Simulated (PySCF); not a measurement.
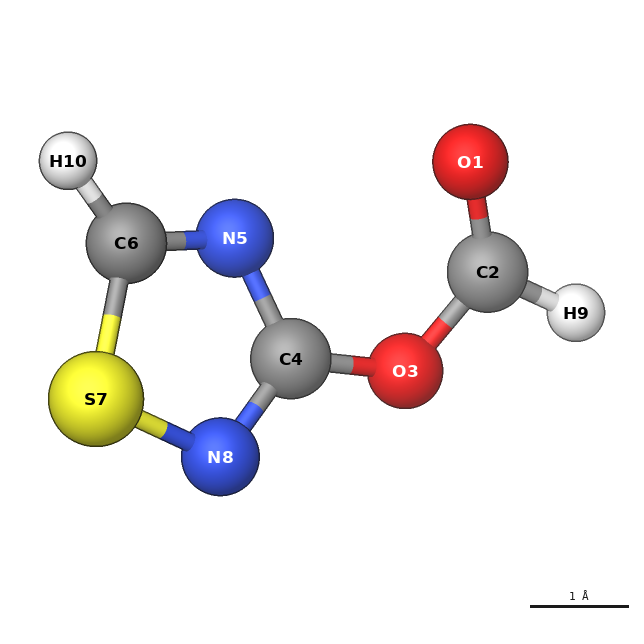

Numbered structure. Geometry: a distorted geometry made from a computed GFN2-xTB structure, not a minimum.

Question: What is the geometry at C4?

Answer: C4 has 3 neighbours (O3 at 1.31, N5 at 1.36, N8 at 1.33 Å); the arrangement is trigonal planar.

Question: What is the geometry at C2?

Answer: C2 has 3 neighbours (O1 at 1.22, O3 at 1.32, H9 at 1.11 Å); the arrangement is trigonal planar.

Question: What is the geometry at N8?

Answer: N8 has 2 neighbours (C4 at 1.33, S7 at 1.58 Å); the arrangement is bent.

Question: Describe the coordination of atom 3.

Answer: O3 has 2 neighbours (C2 at 1.32, C4 at 1.31 Å); the arrangement is bent.

Question: Which bond is the longest?

Answer: C6–S7, 1.692 Å.

Question: What is the dihedral angle O1–C2–O3–C4?

Answer: 8° in size, that is syn (eclipsed).

Cost: the PBE0/pcSseg-1 NMR shielding run behind this (10 atoms in its input) needed 25 s (wall time) on one thread (processor not recorded).
